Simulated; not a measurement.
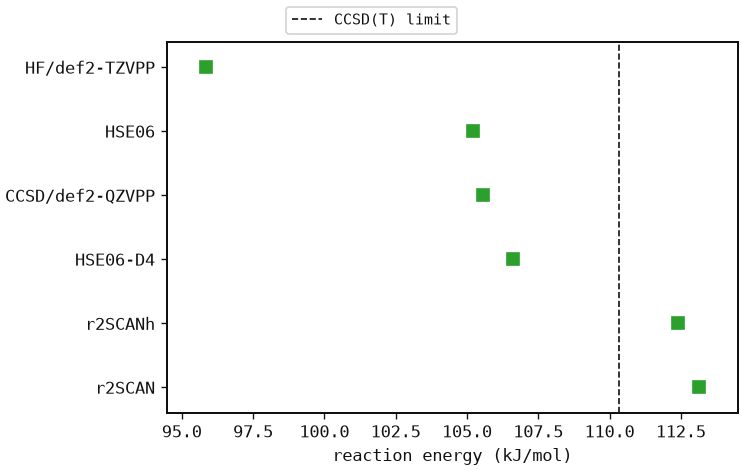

Electronic reaction energy of MgHSF ([F][Mg][SH]) + H₂ ([H][H]) → MgHF ([F][MgH]) + H₂S (S) (SMILES in brackets) at several levels (functionals in def2-TZVPP unless a basis is named), isolated molecules at PBE0-D4 triple-zeta geometries, minima by their frequencies, no zero-point or thermal terms. The line is frozen-core CCSD(T) at the basis limit (MP2 extrapolated from triple and quadruple zeta, plus CCSD(T) less MP2 in a smaller set). No dispersion term is added to HSE06, r2SCANh and r2SCAN. The distance of CCSD/def2-QZVPP to the limit includes basis error. The limit lies 5.5 kJ/mol from CCSD(T)/def2-TZVPP, so the line itself is uncertain by a part of that.

> Which level comes closest to the line (CCSD(T) limit), and which misses most?

Closest r2SCANh (112.4 kJ/mol), against 110.3 kJ/mol; farthest HF/def2-TZVPP (95.9 kJ/mol).

> What range do the values span, the line included?

From 95.9 kJ/mol (HF/def2-TZVPP) to 113.1 kJ/mol (r2SCAN).

Caveats: outer-core shells are correlated without core-valence functions, which makes the correlated values less sure.
